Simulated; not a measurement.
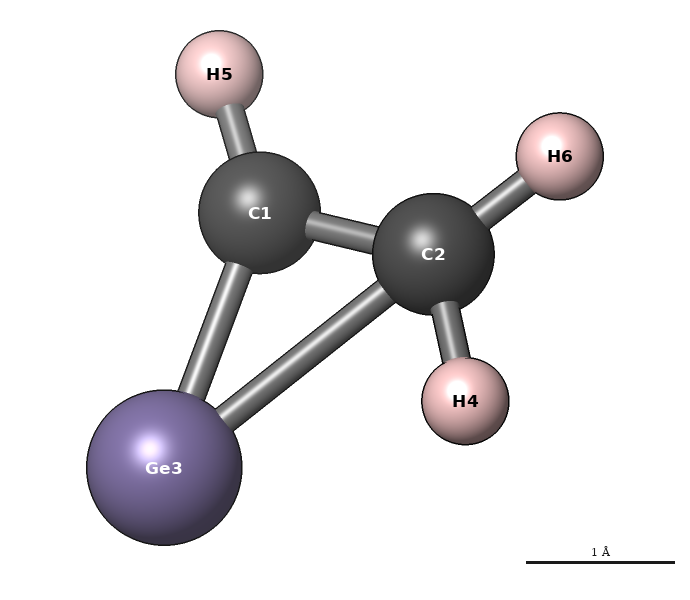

Orthographic view with a scale bar. The species has charge +1 and is a spin singlet. Computed geometry: PBE0-D4/def2-TZVP optimisation. No frequency run is at hand to confirm it as a minimum.

Write Cartesian coordinates in Å in the frame of the picture: x to the right, y up, z towards the viewer, origin at the mean of the atomic positions.

```xyz
6
C2H3Ge
C   -0.62   0.33  -0.36
C    0.56   0.05   0.21
Ge  -1.26  -1.40   0.02
H    0.78  -0.95   0.66
H   -0.89   1.27  -0.82
H    1.42   0.71   0.30
```

Cost: the PBE0-D4/def2-TZVP run behind this (6 atoms in its input) needed 15 s on 2 threads of Intel Xeon 6975P-C. The host was shared, so the time is rough. The program was a development build.
